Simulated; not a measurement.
# WSe: magnetic states

The task, for WSe: relax the cell, then find which magnetic order is lowest, then follow the energy without spin against volume.

Program: an electronic-structure code. Level of theory: DFT PBE, scalar-relativistic, plane waves, PAW. These are calculated values, not measurements.

## (1) Starting point

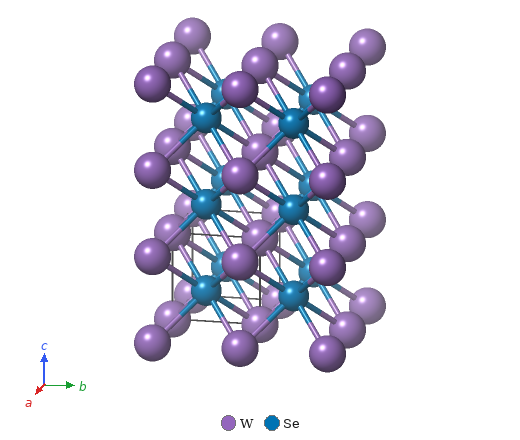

The starting structure, seen slightly off an axis (tungsten purple, selenium blue). 2×2×3 cells are drawn. Atoms on the faces are drawn again on the opposite ones.

Coordinates:

```cif
data_structure
_symmetry_space_group_name_H-M 'Pm-3m'
_symmetry_Int_Tables_number 221
_cell_length_a 3.0995
_cell_length_b 3.0995
_cell_length_c 3.0995
_cell_angle_alpha 90.000
_cell_angle_beta 90.000
_cell_angle_gamma 90.000
_cell_volume 29.78
loop_
_atom_site_label
_atom_site_type_symbol
_atom_site_symmetry_multiplicity
_atom_site_Wyckoff_symbol
_atom_site_fract_x
_atom_site_fract_y
_atom_site_fract_z
_atom_site_occupancy
W1 W 1 a 0.00000 0.00000 0.00000 1
Se1 Se 1 b 0.50000 0.50000 0.50000 1
```

This is a hypothetical structure, made by putting the elements on a prototype's sites.

## (2) Probe: one point at the start

File input.yaml:

```yaml
crystal:
  lattice:
    - [3.0994713094, 0.0, 0.0]
    - [0.0, 3.0994713094, 0.0]
    - [0.0, 0.0, 3.0994713094]
  atoms:
    - { symbol: W, position: [0.0, 0.0, 0.0], spin: 1.0 }
    - { symbol: Se, position: [0.5, 0.5, 0.5] }
basis:
  ecutwfc: 420
kpoints:
  mp_grid: { grid: [6, 6, 6] }
hamiltonian:
  xc: pbe
scf:
  occupations: { method: gaussian, width: 0.1 }
  lower_state_search: "off"
output:
  forces: true
  stress: true
  eigenvalues: true
  populations: true
magnetization:
  spin_polarized: true
```

Run with:

```bash
dft run input.yaml --threads 1 --pin off --max-ram 2560MiB --backend cpu --events-out ev --progress --plain --runs-dir out
```

What it wrote, shortened:

```text
[...]
SCF converged after 14 iterations
Magnetization: -0.0000 μB (15.0000 up, 15.0000 down)
Absolute magnetization: 0.0000 μB (∫|ρ↑−ρ↓|, with the PAW one-centre terms)
Spin contamination: 0.0000 ħ² per cell (⟨S²⟩ above its minimum at these occupations)
Per-site moments (μB) at R_I (Å): [(-3.2890037577739867e-6, 1.107241118049585), (4.08859120587374e-7, 1.107241118049585)]
Free energy (F): -15852.842497 eV
[...]
E sigma→0 (E₀):  -15852.839351 eV
Entropy (-TS):   -0.006293 eV (-3.146 meV/atom)
Fermi energy:    21.477972 eV
[...]
--- Forces (eV/Å), atoms counted from 1 ---
  atom   1  W     -0.00000000     0.00000000    -0.00000000
  atom   2  Se    -0.00000000     0.00000000    -0.00000000
[...]
--- Stress (GPa, compression-positive) ---
       10.629660      -0.000000       0.000000
        0.000000      10.629660      -0.000000
        0.000000       0.000000      10.629660
  P = ⅓ Tr σ = 10.6297 GPa (106.297 kbar)
--- Band table (eV; the first three rows and the last of 40) ---
  k-point 0 ↑: bands = ["-52.8776", "-28.0822", "-28.0822", "-28.0741", "-28.0741", "-28.0741", "-17.0620", "-17.0620", "-17.0620", "3.7528", "17.1476", "17.1476", "19.0946", "19.0946", "19.0946", "22.3758", "22.3758", "22.3758", "23.4105", "31.3297"]
[...]
--- Löwdin populations: 2 sites ---
  site symbol       q [e]    m [muB]
     0      W     13.9136    -0.0000
     1     Se     15.8555     0.0000
  spilling = 0.007698 (of n_electrons = 30.000000)
```

Wall time 3.2 s (1 thread of Arm Neoverse V1, shared host); peak memory 0.29 GiB.

Site by site:

| atom | Löwdin electrons |
| --- | --- |
| W1 | 13.91 |
| Se2 | 15.86 |

The Löwdin counts miss 0.23 of the 30 electrons, which the atomic orbitals do not span, so they are no charges.

Read-out: pressure 10.6 GPa, largest force 0.00 eV/Å, gap on this mesh none (metal). With stress or forces this large, a rough relaxation on a coarse mesh goes ahead of the careful one.

## (3) A loose first relaxation

File input.yaml:

```yaml
crystal:
  lattice:
    - [3.0994713094, 0.0, 0.0]
    - [0.0, 3.0994713094, 0.0]
    - [0.0, 0.0, 3.0994713094]
  atoms:
    - { symbol: W, position: [0.0, 0.0, 0.0] }
    - { symbol: Se, position: [0.5, 0.5, 0.5] }
basis:
  ecutwfc: 420
kpoints:
  mp_grid: { grid: [6, 6, 6] }
hamiltonian:
  xc: pbe
scf:
  occupations: { method: gaussian, width: 0.1 }
output:
  forces: true
  stress: true
  eigenvalues: true
relax:
  adjacent_minimum: "off"
  f_tol: 0.05
  max_steps: 80
  cell: { stress_tol: 0.5 }
```

Run with:

```bash
dft run input.yaml --threads 1 --pin off --max-ram 2560MiB --backend cpu --events-out ev --progress --plain --runs-dir out
```

What it wrote:

```text
Warning: RAYON_NUM_THREADS=1 ignored (pool sized by the plan → 1); use --threads N
Engine: dft, aarch64-unknown-linux-gnu
Pseudopotentials: kind: paw
Pseudopotential: W, paw, valence charge 14, recommended cutoff 420 eV (normal), W.paw
Pseudopotential: Se, paw, valence charge 16, recommended cutoff 420 eV (normal), Se.paw
Functional definition: PBE
  parameter kappa = 0.804
  parameter beta = 0.06672455060314922
  exchange = pbe_x(kappa = kappa, mu = beta*pi^2/3)
  correlation = pbe_c(beta = beta)
Crystal: 2 atoms, lattice volume = 29.776 Å³
Basis set: ecut = 420 eV, 587 PW (Γ), exchange–correlation on 48×48×48 points (8 copies of the dense FFT grid, shifted against one another)
Bands: 19, of which v1, the nominal top of the filled ones, is band 15 counted from 1 (14 counted from 0)
Symmetry: 48 space group operations
Space group: Pm-3m (ITA 221), of the structure as read, at distance tolerance 3.1e-5 Å
k-points: 20 of 216
Non-local potential: W, projectors of the file, l = 0: 3, l = 1: 2, l = 2: 2, l = 3: 1
Non-local potential: Se, projectors of the file, l = 0: 2, l = 1: 2, l = 2: 3, l = 3: 1
PAW form: soft (Blöchl's): semilocal exchange-correlation on the pseudo side does not see the compensation charge
PAW one-centre angular grid: W, 590 points (default); XC on 64 Gauss nodes
PAW one-centre angular grid: Se, 590 points (default); XC on 64 Gauss nodes
Initial density: superposition of atomic densities (neutral atoms: chi_scale 0, normalization atom), corrected by the library's trained network
Initial wavefunctions: pseudopotential atomic-orbital guess
Functional: x = pbe(κ = 0.804, μ = 0.2195149727645171), c = pbe(β = 0.06672455060314922)
SCF iter   1: F=—  HF=-15852.844997 eV  |F-HF|=—  |Δ(HF+E_count)|=         —  Δρ=6.11e-3  dr2=1.24e-2  ethr=1.77e-3  ⟨swp⟩=5.2  Hψ=1673  notcnv=0
preconditioner: auto → none  [insulator: Δε(μ)=0.459 eV  Ē_g=9.261 eV  σ=0.100 eV  W_gap=0.50  n_scr=6 (ndim 8)  ℏωp=23.6 eV  f_vac=0.000  D(μ)=1.26/eV (n_scr^D=6)  ε∞_Penn≈7.5]
SCF iter   2: F=—  HF=-15852.842732 eV  |F-HF|=—  |Δ(HF+E_count)|=   2.26e-3  Δρ=2.65e-3  dr2=1.82e-3  ethr=4.13e-5  ⟨swp⟩=1.4  Hψ=555  notcnv=0
SCF iter   3: F=—  HF=-15852.842491 eV  |F-HF|=—  |Δ(HF+E_count)|=   2.41e-4  Δρ=3.45e-4  dr2=1.86e-5  ethr=6.08e-6  ⟨swp⟩=2.0  Hψ=436  notcnv=0
SCF iter   4: F=—  HF=-15852.842497 eV  |F-HF|=—  |Δ(HF+E_count)|=   6.01e-6  Δρ=4.13e-5  dr2=1.56e-7  ethr=6.19e-8  ⟨swp⟩=2.5  Hψ=576  notcnv=0
iter 5 did not close the SCF: its close was put off for the readings that it lacked (scf_convergence_deferred on its scf_iter line)
SCF iter   5: F=-15852.842497 eV  HF=-15852.842497 eV  |F-HF|=1.67e-8  |Δ(HF+E_count)|=   4.08e-8  Δρ=1.28e-5  dr2=2.01e-8  ethr=5.20e-10  ⟨swp⟩=2.0  Hψ=654  notcnv=0
SCF iter   6: F=-15852.842497 eV  HF=-15852.842497 eV  |F-HF|=1.05e-9  |Δ(HF+E_count)|=  4.33e-10  Δρ=3.04e-6  dr2=7.76e-10  ethr=6.69e-11  ⟨swp⟩=2.8  Hψ=1489  notcnv=0
SCF 1 converged in 6 iterations: F = -15852.842497 eV  dr2 = 7.76e-10
relax step   1: F+E_penalty+E_count = -15852.84249694 eV  Δ(F+E_penalty+E_count) = +0.000e0 eV  max|allowed force component| = 3.813e-30 eV/Å  Δτ_max = 0.0000 Å  P = +10.630 GPa  Ω = 29.776 Å³  (6 SCF iters, dr2 threshold 1.00e-7 eV, accepted)
Crystal: 2 atoms, lattice volume = 32.861 Å³
Basis set: ecut = 420 eV, 619 PW (Γ), exchange–correlation on 48×48×48 points (8 copies of the dense FFT grid, shifted against one another)
Initial density: handed on by an earlier stage of this run
Initial wavefunctions: those handed on with the density
iter 1 solved again at ethr=7.76e-5 eV; its pass at ethr=3.10e-3 eV (dr2=2.33e-2 eV) is discarded
SCF iter   1: F=—  HF=-15852.836875 eV  |F-HF|=—  |Δ(HF+E_count)|=         —  Δρ=6.08e-3  dr2=2.31e-2  ethr=7.76e-5  ⟨swp⟩=1.6  Hψ=2369  notcnv=0
preconditioner: auto → none  [insulator: Δε(μ)=0.311 eV  Ē_g=8.438 eV  σ=0.100 eV  W_gap=0.50  n_scr=6 (ndim 8)  ℏωp=22.4 eV  f_vac=0.000  D(μ)=1.26/eV (n_scr^D=6)  ε∞_Penn≈8.1]
SCF iter   2: F=—  HF=-15852.832235 eV  |F-HF|=—  |Δ(HF+E_count)|=   4.64e-3  Δρ=2.31e-3  dr2=3.15e-3  ethr=7.71e-5  ⟨swp⟩=1.9  Hψ=430  notcnv=0
SCF iter   3: F=—  HF=-15852.831651 eV  |F-HF|=—  |Δ(HF+E_count)|=   5.84e-4  Δρ=2.24e-4  dr2=1.09e-5  ethr=1.05e-5  ⟨swp⟩=2.0  Hψ=454  notcnv=0
SCF iter   4: F=—  HF=-15852.831665 eV  |F-HF|=—  |Δ(HF+E_count)|=   1.39e-5  Δρ=2.23e-5  dr2=1.08e-7  ethr=3.65e-8  ⟨swp⟩=2.0  Hψ=673  notcnv=0
iter 5 did not close the SCF: its close was put off for the readings that it lacked (scf_convergence_deferred on its scf_iter line)
SCF iter   5: F=-15852.831664 eV  HF=-15852.831664 eV  |F-HF|=7.37e-9  |Δ(HF+E_count)|=   2.36e-7  Δρ=1.02e-5  dr2=2.20e-8  ethr=3.60e-10  ⟨swp⟩=2.4  Hψ=711  notcnv=0
SCF iter   6: F=-15852.831664 eV  HF=-15852.831664 eV  |F-HF|=1.00e-10  |Δ(HF+E_count)|=  5.20e-10  Δρ=1.19e-6  dr2=2.74e-10  ethr=7.35e-11  ⟨swp⟩=3.1  Hψ=1449  notcnv=0
SCF 2 converged in 6 iterations: F = -15852.831664 eV  dr2 = 2.74e-10
relax step   2: F+E_penalty+E_count = -15852.83166446 eV  Δ(F+E_penalty+E_count) = +1.083e-2 eV  max|allowed force component| = 6.705e-30 eV/Å  Δτ_max = 0.0000 Å  P = -9.722 GPa  Ω = 32.861 Å³  energy of the carried Pulay correction = -9.073e-4 eV  (6 SCF iters, dr2 threshold 2.00e-7 eV, rejected (line search))
Crystal: 2 atoms, lattice volume = 31.250 Å³
iter 1 solved again at ethr=1.65e-5 eV; its pass at ethr=3.10e-3 eV (dr2=4.95e-3 eV) is discarded
SCF iter   1: F=—  HF=-15852.887230 eV  |F-HF|=—  |Δ(HF+E_count)|=         —  Δρ=2.94e-3  dr2=4.94e-3  ethr=1.65e-5  ⟨swp⟩=1.4  Hψ=2217  notcnv=0
preconditioner: auto → none  [insulator: Δε(μ)=0.388 eV  Ē_g=8.787 eV  σ=0.100 eV  W_gap=0.50  n_scr=6 (ndim 8)  ℏωp=23.0 eV  f_vac=0.000  D(μ)=1.25/eV (n_scr^D=6)  ε∞_Penn≈7.9]
SCF iter   2: F=—  HF=-15852.886215 eV  |F-HF|=—  |Δ(HF+E_count)|=   1.02e-3  Δρ=1.13e-3  dr2=6.79e-4  ethr=1.65e-5  ⟨swp⟩=1.9  Hψ=416  notcnv=0
SCF iter   3: F=—  HF=-15852.886078 eV  |F-HF|=—  |Δ(HF+E_count)|=   1.37e-4  Δρ=1.09e-4  dr2=3.17e-6  ethr=2.26e-6  ⟨swp⟩=2.0  Hψ=465  notcnv=0
SCF iter   4: F=—  HF=-15852.886087 eV  |F-HF|=—  |Δ(HF+E_count)|=   9.37e-6  Δρ=2.56e-5  dr2=2.39e-7  ethr=1.06e-8  ⟨swp⟩=2.0  Hψ=652  notcnv=0
SCF iter   5: F=—  HF=-15852.886087 eV  |F-HF|=—  |Δ(HF+E_count)|=   4.86e-7  Δρ=5.65e-6  dr2=5.24e-9  ethr=7.96e-10  ⟨swp⟩=2.0  Hψ=649  notcnv=0
SCF iter   6: F=-15852.886087 eV  HF=-15852.886087 eV  |F-HF|=8.00e-11  |Δ(HF+E_count)|=  3.44e-10  Δρ=1.29e-6  dr2=1.32e-10  ethr=6.67e-12  ⟨swp⟩=5.0  Hψ=1545  notcnv=0
SCF 3 converged in 6 iterations: F = -15852.886087 eV  dr2 = 1.32e-10
relax step   3: F+E_penalty+E_count = -15852.88608674 eV  Δ(F+E_penalty+E_count) = -4.359e-2 eV  max|allowed force component| = 3.681e-30 eV/Å  Δτ_max = 0.0000 Å  P = -0.547 GPa  Ω = 31.250 Å³  energy of the carried Pulay correction = -4.448e-4 eV  (6 SCF iters, accepted)
Crystal: 2 atoms, lattice volume = 31.174 Å³
iter 1 solved again at ethr=4.73e-8 eV; its pass at ethr=3.10e-3 eV (dr2=1.42e-5 eV) is discarded
SCF iter   1: F=—  HF=-15852.886246 eV  |F-HF|=—  |Δ(HF+E_count)|=         —  Δρ=1.45e-4  dr2=1.20e-5  ethr=4.73e-8  ⟨swp⟩=2.0  Hψ=2037  notcnv=0
preconditioner: auto → none  [insulator: Δε(μ)=0.393 eV  Ē_g=8.828 eV  σ=0.100 eV  W_gap=0.50  n_scr=6 (ndim 8)  ℏωp=23.0 eV  f_vac=0.000  D(μ)=1.25/eV (n_scr^D=6)  ε∞_Penn≈7.8]
SCF iter   2: F=—  HF=-15852.886249 eV  |F-HF|=—  |Δ(HF+E_count)|=   3.43e-6  Δρ=5.51e-5  dr2=1.61e-6  ethr=4.01e-8  ⟨swp⟩=1.9  Hψ=420  notcnv=0
iter 3 did not close the SCF: its close was put off for the readings that it lacked (scf_convergence_deferred on its scf_iter line)
SCF iter   3: F=-15852.886249 eV  HF=-15852.886249 eV  |F-HF|=1.45e-9  |Δ(HF+E_count)|=   3.20e-7  Δρ=5.71e-6  dr2=8.81e-9  ethr=5.38e-9  ⟨swp⟩=2.0  Hψ=446  notcnv=0
iter 4 did not close the SCF: its close was put off for the readings that it lacked (scf_convergence_deferred on its scf_iter line)
SCF iter   4: F=-15852.886249 eV  HF=-15852.886249 eV  |F-HF|=1.53e-10  |Δ(HF+E_count)|=   2.41e-9  Δρ=5.80e-7  dr2=7.84e-11  ethr=2.94e-11  ⟨swp⟩=2.1  Hψ=613  notcnv=0
iter 5 did not close the SCF: its close was put off for the readings that it lacked (scf_convergence_deferred on its scf_iter line)
SCF iter   5: F=-15852.886249 eV  HF=-15852.886249 eV  |F-HF|=1.64e-11  |Δ(HF+E_count)|=  5.46e-11  Δρ=2.34e-7  dr2=2.00e-11  ethr=1.00e-12  ⟨swp⟩=2.0  Hψ=640  notcnv=0
SCF iter   6: F=-15852.886249 eV  HF=-15852.886249 eV  |F-HF|=3.64e-12  |Δ(HF+E_count)|=  1.82e-12  Δρ=3.69e-8  dr2=1.50e-13  ethr=1.00e-12  ⟨swp⟩=1.2  Hψ=854  notcnv=0
SCF 4 converged in 6 iterations: F = -15852.886249 eV  dr2 = 1.50e-13
relax step   4: F+E_penalty+E_count = -15852.88624902 eV  Δ(F+E_penalty+E_count) = -1.623e-4 eV  max|allowed force component| = 6.841e-31 eV/Å  Δτ_max = 0.0000 Å  P = -0.046 GPa  Ω = 31.174 Å³  energy of the carried Pulay correction = -4.226e-4 eV  (6 SCF iters, dr2 threshold 2.00e-7 eV, accepted)
Initial wavefunctions: pseudopotential atomic-orbital guess (no wavefunctions were taken with the density)
iter 1 solved again at ethr=1.78e-8 eV; its pass at ethr=3.10e-3 eV (dr2=5.34e-6 eV) is discarded
SCF iter   1: F=—  HF=-15852.886235 eV  |F-HF|=—  |Δ(HF+E_count)|=         —  Δρ=7.59e-4  dr2=4.06e-6  ethr=1.78e-8  ⟨swp⟩=3.1  Hψ=2672  notcnv=0
preconditioner: auto → none  [insulator: Δε(μ)=0.393 eV  Ē_g=8.829 eV  σ=0.100 eV  W_gap=0.50  n_scr=6 (ndim 8)  ℏωp=23.0 eV  f_vac=0.000  D(μ)=1.25/eV (n_scr^D=6)  ε∞_Penn≈7.8]
SCF iter   2: F=—  HF=-15852.886547 eV  |F-HF|=—  |Δ(HF+E_count)|=   3.11e-4  Δρ=3.79e-4  dr2=1.01e-6  ethr=1.35e-8  ⟨swp⟩=1.0  Hψ=380  notcnv=0
SCF iter   3: F=—  HF=-15852.886641 eV  |F-HF|=—  |Δ(HF+E_count)|=   9.41e-5  Δρ=1.09e-5  dr2=2.17e-9  ethr=3.35e-9  ⟨swp⟩=1.0  Hψ=380  notcnv=0
iter 4 did not close the SCF: its close was put off for the readings that it lacked (scf_convergence_deferred on its scf_iter line)
SCF iter   4: F=-15852.886641 eV  HF=-15852.886641 eV  |F-HF|=1.46e-11  |Δ(HF+E_count)|=   7.15e-8  Δρ=1.30e-6  dr2=3.20e-10  ethr=7.22e-12  ⟨swp⟩=2.0  Hψ=656  notcnv=0
iter 5 did not close the SCF: its close was put off for the readings that it lacked (scf_convergence_deferred on its scf_iter line)
SCF iter   5: F=-15852.886641 eV  HF=-15852.886641 eV  |F-HF|=1.82e-12  |Δ(HF+E_count)|=  1.62e-10  Δρ=2.13e-7  dr2=7.51e-12  ethr=1.07e-12  ⟨swp⟩=2.2  Hψ=525  notcnv=0
SCF iter   6: F=-15852.886641 eV  HF=-15852.886641 eV  |F-HF|=7.28e-12  |Δ(HF+E_count)|=  1.82e-12  Δρ=2.68e-8  dr2=8.30e-14  ethr=1.00e-12  ⟨swp⟩=2.0  Hψ=1026  notcnv=0
SCF 5 converged in 6 iterations: F = -15852.886641 eV  dr2 = 8.30e-14
relax step   5: F+E_penalty+E_count = -15852.88664075 eV  Δ(F+E_penalty+E_count) = -3.917e-4 eV  max|allowed force component| = 6.985e-31 eV/Å  Δτ_max = 0.0000 Å  P = -0.055 GPa  Ω = 31.174 Å³  stress off target by 5.46e-2 GPa  SCF on the basis re-selected at this cell (its energy is not comparable with the rows above)  (6 SCF iters)
basis re-selected at this cell: Δ(F+E_penalty+E_count) = -3.917e-4 eV, ΔP = -0.009 GPa vs the last step (what re-selecting the basis moved, of the pressure what is left beyond the Pulay correction that the steps carried, after the strain that the cell walked since its last selection, with what the two solves' SCF thresholds leave and, on support functions, any second-order correction that the steps lacked; it is no measure of the basis error at this ecutwfc). This SCF's stress stands 5.46e-2 GPa from its target on what of the cell is left free (relax.cell.stress_tol is 5.00e-1 GPa) and its largest allowed force component is 6.98e-31 eV/Å (relax.f_tol is 5.00e-2 eV/Å): within both
SCF converged after 6 iterations
Free energy (F): -15852.886641 eV
Harris-Foulkes:  -15852.886641 eV  (|F-HF|=7.28e-12)
Internal energy: -15852.880369 eV  (E = F + TS)
E sigma→0 (E₀):  -15852.883505 eV
Entropy (-TS):   -0.006272 eV (-3.136 meV/atom)
Fermi energy:    20.322719 eV
--- Per-component energies (eV) ---
  E_band       = -336.976265
  E_kinetic    = 572.300750
  E_local      = -2390.649865  (includes V_loc(G=0)·N_el)
  E_nonlocal   = -591.019806
  E_hartree    = 1160.889160
  E_xc         = -372.007576
  E_vxc        = -338.464504  (∫ρ·V_xc dr)
  E_paw        = -10476.689862  (= ΣΔE_a)
  E_vpaw       = 89.079493  (= ΣTr[D̂ρ^β])
  E_aug_tail   = -0.000657  (compensation charges beyond the density's cutoff)
  E_ewald      = -3755.702514
  E_smearing   = -0.006272  (= −TS)
  E_closure    = 0.000000  (closes the sum)
  Σ components = -15852.886641   (vs F -15852.886641, Δ=0.00e0)
--- Forces (eV/Å), atoms counted from 1 ---
  atom   1  W     -0.00000000    -0.00000000    -0.00000000
  atom   2  Se    -0.00000000     0.00000000    -0.00000000
  max |Σ_I F_I| component: 1.36e-30 eV/Å
--- Stress (GPa, compression-positive) ---
       -0.054630      -0.000000       0.000000
       -0.000000      -0.054630       0.000000
        0.000000       0.000000      -0.054630
  P = ⅓ Tr σ = -0.0546 GPa (-0.546 kbar)
--- Band table (eV; the first three rows and the last of 20) ---
  k-point 0: bands = ["-54.0495", "-29.1283", "-29.1283", "-29.1213", "-29.1213", "-29.1213", "-18.2221", "-18.2221", "-18.2221", "3.0462", "16.3174", "16.3174", "18.0025", "18.0025", "18.0025", "21.2084", "21.2084", "21.2084", "21.8051"]
  k-point 1: bands = ["-54.0470", "-29.1282", "-29.1265", "-29.1219", "-29.1219", "-29.1212", "-18.2884", "-18.2156", "-18.2156", "3.4265", "14.5779", "16.5342", "17.3929", "17.3929", "18.4757", "21.3015", "22.0530", "22.0530", "23.6426"]
  k-point 2: bands = ["-54.0421", "-29.1281", "-29.1231", "-29.1231", "-29.1228", "-29.1211", "-18.4187", "-18.2024", "-18.2024", "4.3824", "11.8233", "16.5420", "16.5420", "17.0395", "20.6403", "21.4975", "23.7183", "23.7183", "25.3847"]
  k-point 19: bands = ["-54.0205", "-29.1262", "-29.1262", "-29.1262", "-29.1169", "-29.1169", "-18.4061", "-18.4061", "-18.4061", "7.2489", "12.2127", "12.2127", "12.2127", "22.4956", "22.4956", "22.4956", "23.3485", "23.3485", "25.6544"]
--- Relaxed structure (4 steps of the walk, 3 accepted, 1 SCFs on fresh bases) ---
  F+E_penalty+E_count = -15852.88664075 eV   max|allowed force component| = 6.985e-31 eV/Å   (the final SCF, on the basis selected at the relaxed cell)
  cell:  # Å, volume = 31.1741 Å³
    - [3.147249955381033, -5.135813185032629e-34, -8.9876730738071e-34]
    - [2.5679065925163143e-34, 3.147249955381033, 6.419766481290786e-35]
    - [-8.9876730738071e-34, 6.419766481290786e-35, 3.147249955381033]
  atoms:
    - { symbol: W, position: [-1.044913073256569e-47, -2.3547336862119868e-48, -5.886834215529966e-49] }
    - { symbol: Se, position: [0.5, 0.5, 0.5] }
```

It took 5.2 s on 1 thread of Arm Neoverse V1, shared host; peak memory 0.29 GiB.

Relaxation path:

| step | energy from step 1 (eV/cell) | largest force component (eV/Å) | pressure (GPa) | volume (Å³) |
| --- | --- | --- | --- | --- |
| 1 | 0.0000 | 0.0000 | 10.63 | 29.78 |
| 2 | 0.0108 | 0.0000 | -9.72 | 32.86 |
| 3 | -0.0436 | 0.0000 | -0.55 | 31.25 |
| 4 | -0.0438 | 0.0000 | -0.05 | 31.17 |
| 5 | -0.0441 | 0.0000 | -0.05 | 31.17 |

Step 1 is the start. Step 5 repeats the geometry before it on a plane-wave basis chosen anew for that cell, so its energy need not be comparable with the rows above. Step 2 was tried and not accepted.

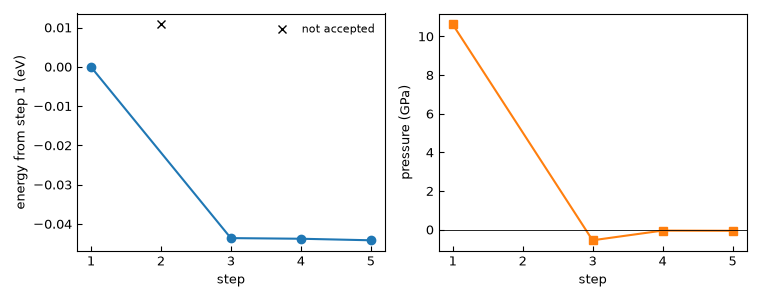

Energy and pressure along the relaxation.

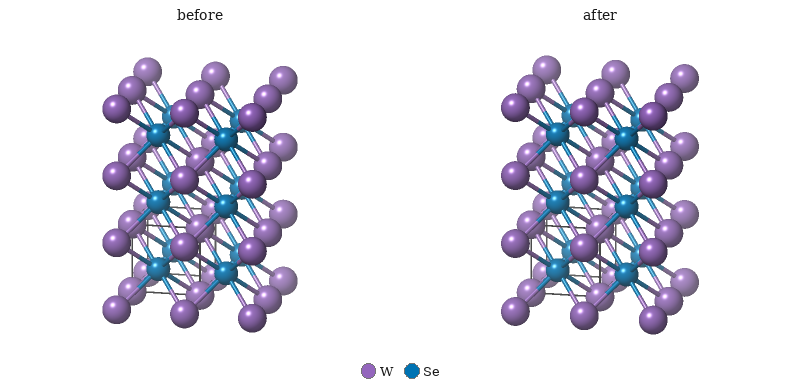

The structure before (left) and after (right) the relaxation, drawn at the same scale. The change is too small to see at this scale.

|  | before | after | change |
| --- | --- | --- | --- |
| a (Å) | 3.099 | 3.147 | +1.5 % |
| b (Å) | 3.099 | 3.147 | +1.5 % |
| c (Å) | 3.099 | 3.147 | +1.5 % |
| volume (Å³/atom) | 14.89 | 15.59 | +4.7 % |
| shortest distance (Å) | 2.684 | 2.726 | +1.5 % |
| space group (0.01 Å) | Pm-3m | Pm-3m | same |

The run keeps the 48 symmetry operations of the start, so it could not have lowered the symmetry.

(Part 1 of 2 ends here.)
